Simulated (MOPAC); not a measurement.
# CH7NO2Si2 (SMILES N[Si]1([SiH3])OCO1) at PM6 (COSMO dmso)

Aim: the energy difference between two shapes of CH7NO2Si2 at PM6 (COSMO dmso), from 2 runs. The job is set up through an ASE script.

The results are computed with MOPAC 23.2.5.

## 1. Starting point

CH7NO2Si2 has 13 atoms, charge 0, and is taken as a singlet. As SMILES, `N[Si]1([SiH3])OCO1`. Geometry: a rough force-field guess. This is one conformer, not always the lowest.

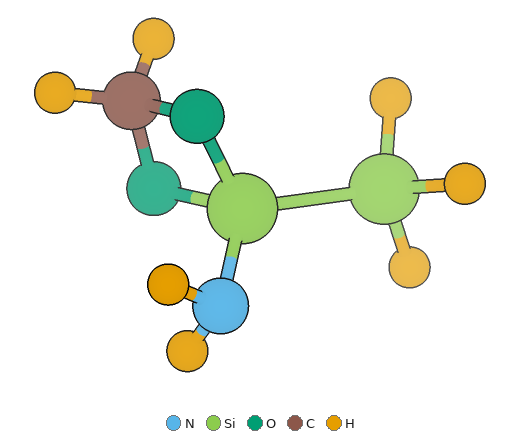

Viewed from a chosen angle; nitrogen blue, silicon green, oxygen teal, carbon brown, hydrogen amber.

## 2. A single-point energy at PM6 (COSMO dmso)

Contents of mopac_ase.py:

```python
from ase.calculators.mopac import MOPAC
from ase import Atoms

atoms = Atoms(
    ['N', 'Si', 'Si', 'O', 'C', 'O', 'H', 'H', 'H', 'H', 'H', 'H', 'H'],
    positions=[
        [-1.428400, -1.241000, 0.827700],
        [-0.245800, -0.230000, 0.213700],
        [1.916200, -0.610600, 0.700900],
        [-0.521600, 0.018200, -1.370800],
        [-0.756800, 1.428700, -1.160800],
        [-0.775100, 1.333100, 0.305000],
        [-2.295100, -0.629900, 0.869900],
        [-1.642200, -1.909100, 0.131100],
        [2.831500, 0.387200, 0.060400],
        [2.378900, -1.970600, 0.303600],
        [2.211100, -0.495000, 2.195900],
        [0.102000, 2.040500, -1.503200],
        [-1.754400, 1.843700, -1.558700],
    ],
)
mopac = MOPAC(label="job", method="PM6", task="1SCF GRADIENTS EPS=46.8 BONDS DISP AUX(PRECISION=6) THREADS=1")
atoms.calc = mopac
epot = atoms.get_potential_energy()
print("energy / eV: %.6f" % epot)
print("dipole (e A):", atoms.get_dipole_moment().round(4))
homo, lumo = mopac.get_homo_lumo_levels()
print(f"HOMO {homo:.3f} eV, LUMO {lumo:.3f} eV, gap {lumo - homo:.3f} eV")
```

The run is started by

```console
export ASE_MOPAC_COMMAND="mopac PREFIX.mop > /dev/null 2>&1"
python mopac_ase.py
```

The program printed:

```text
energy / eV: -4.379542
dipole (e A): [-0.447   0.2557 -0.5484]
HOMO -9.165 eV, LUMO -0.451 eV, gap 8.714 eV
```

The calculator wrote job.mop:

```
PM6 1SCF GRADIENTS EPS=46.8 BONDS DISP AUX(PRECISION=6) THREADS=1 RELSCF=0.0001 
Title: ASE calculation

 N  -1.4284 1 -1.241 1 0.8277 1
 Si -0.2458 1 -0.23 1 0.2137 1
 Si 1.9162 1 -0.6106 1 0.7009 1
 O  -0.5216 1 0.0182 1 -1.3708 1
 C  -0.7568 1 1.4287 1 -1.1608 1
 O  -0.7751 1 1.3331 1 0.305 1
 H  -2.2951 1 -0.6299 1 0.8699 1
 H  -1.6422 1 -1.9091 1 0.1311 1
 H  2.8315 1 0.3872 1 0.0604 1
 H  2.3789 1 -1.9706 1 0.3036 1
 H  2.2111 1 -0.495 1 2.1959 1
 H  0.102 1 2.0405 1 -1.5032 1
 H  -1.7544 1 1.8437 1 -1.5587 1
```

Run time: 0.28 s. Hardware: 1 thread of Arm Neoverse N1, shared host.

## 3. The distorted shape at the same level

Contents of mopac_ase.py:

```python
from ase.calculators.mopac import MOPAC
from ase import Atoms

mol = Atoms(
    ['N', 'Si', 'Si', 'O', 'C', 'O', 'H', 'H', 'H', 'H', 'H', 'H', 'H'],
    positions=[
        [-1.428400, -1.241000, 0.827700],
        [-0.245800, -0.230000, 0.213700],
        [1.916200, -0.610600, 0.700900],
        [-0.545084, 0.159037, -1.349832],
        [-0.756800, 1.428700, -1.160800],
        [-0.775100, 1.333100, 0.305000],
        [-2.295100, -0.629900, 0.869900],
        [-1.642200, -1.909100, 0.131100],
        [2.831500, 0.387200, 0.060400],
        [2.378900, -1.970600, 0.303600],
        [2.211100, -0.495000, 2.195900],
        [0.102000, 2.040500, -1.503200],
        [-1.754400, 1.843700, -1.558700],
    ],
)
calc = MOPAC(label="job", method="PM6", task="1SCF GRADIENTS DISP EPS=46.8 BONDS THREADS=1 AUX(PRECISION=6)")
mol.calc = calc
epot = mol.get_potential_energy()
print(f"heat of formation: {epot:.6f} eV")
print("forces (eV/A):")
for sym, f in zip(mol.get_chemical_symbols(), mol.get_forces()):
    print(f"{sym:2s} {f[0]:10.5f} {f[1]:10.5f} {f[2]:10.5f}")
print("dipole (e A):", mol.get_dipole_moment().round(4))
homo, lumo = calc.get_homo_lumo_levels()
print(f"HOMO {homo:.3f} eV, LUMO {lumo:.3f} eV, gap {lumo - homo:.3f} eV")
```

The run is started by

```console
export ASE_MOPAC_COMMAND="mopac PREFIX.mop > /dev/null 2>&1"
python mopac_ase.py
```

The program printed:

```text
heat of formation: -3.841489 eV
forces (eV/A):
N    -1.38433    0.26542    0.52238
Si    3.78772   -2.03673    2.98151
Si   -0.83980    0.20637    0.53827
O     0.85016   -6.25021   -6.28196
C    -1.66709    6.18800   -0.54479
O    -0.59014    4.13400    2.62333
H    -0.09743   -0.59929    0.72489
H    -0.53702   -1.71818   -0.41756
H    -0.04918    0.04794   -0.15653
H    -0.00384   -0.16527   -0.13781
H    -0.17304   -0.03181   -0.33395
H     0.09037    0.45074    0.01498
H     0.61363   -0.49098    0.46724
dipole (e A): [-0.3685  0.0593 -0.5292]
HOMO -9.224 eV, LUMO -0.489 eV, gap 8.735 eV
```

The calculator wrote job.mop:

```
PM6 1SCF GRADIENTS DISP EPS=46.8 BONDS THREADS=1 AUX(PRECISION=6) RELSCF=0.0001 
Title: ASE calculation

 N  -1.4284 1 -1.241 1 0.8277 1
 Si -0.2458 1 -0.23 1 0.2137 1
 Si 1.9162 1 -0.6106 1 0.7009 1
 O  -0.545084 1 0.159037 1 -1.349832 1
 C  -0.7568 1 1.4287 1 -1.1608 1
 O  -0.7751 1 1.3331 1 0.305 1
 H  -2.2951 1 -0.6299 1 0.8699 1
 H  -1.6422 1 -1.9091 1 0.1311 1
 H  2.8315 1 0.3872 1 0.0604 1
 H  2.3789 1 -1.9706 1 0.3036 1
 H  2.2111 1 -0.495 1 2.1959 1
 H  0.102 1 2.0405 1 -1.5032 1
 H  -1.7544 1 1.8437 1 -1.5587 1
```

It took 0.28 s on 1 thread of Arm Neoverse N1, shared host.

## 4. What came out

At PM6 (COSMO dmso):

```
                                                  quantity            value
                                 first shape: total energy     -41.41885 Eh
                                first shape: dipole moment           3.61 D
                                  first shape: HOMO energy         -9.16 eV
                                  first shape: LUMO energy         -0.45 eV
                                first shape: HOMO–LUMO gap          8.71 eV
    first shape: heat of formation at this unrelaxed shape  -101.0 kcal/mol
                     first shape: largest force on an atom       4.582 eV/Å
                             distorted shape: total energy     -41.39908 Eh
                            distorted shape: dipole moment           3.11 D
                              distorted shape: HOMO energy         -9.22 eV
                              distorted shape: LUMO energy         -0.49 eV
                            distorted shape: HOMO–LUMO gap          8.73 eV
distorted shape: heat of formation at this unrelaxed shape   -88.6 kcal/mol
                 distorted shape: largest force on an atom       8.902 eV/Å
                    energy change with the atoms displaced         0.538 eV
```

**Reading.** With the atoms displaced the energy rises by 0.54 eV (12.4 kcal/mol). The first shape isn't relaxed at this level, so the change isn't measured from a minimum. The largest force (first shape) is 4.58 eV/Å: the shape isn't a stationary point for this species at this level.
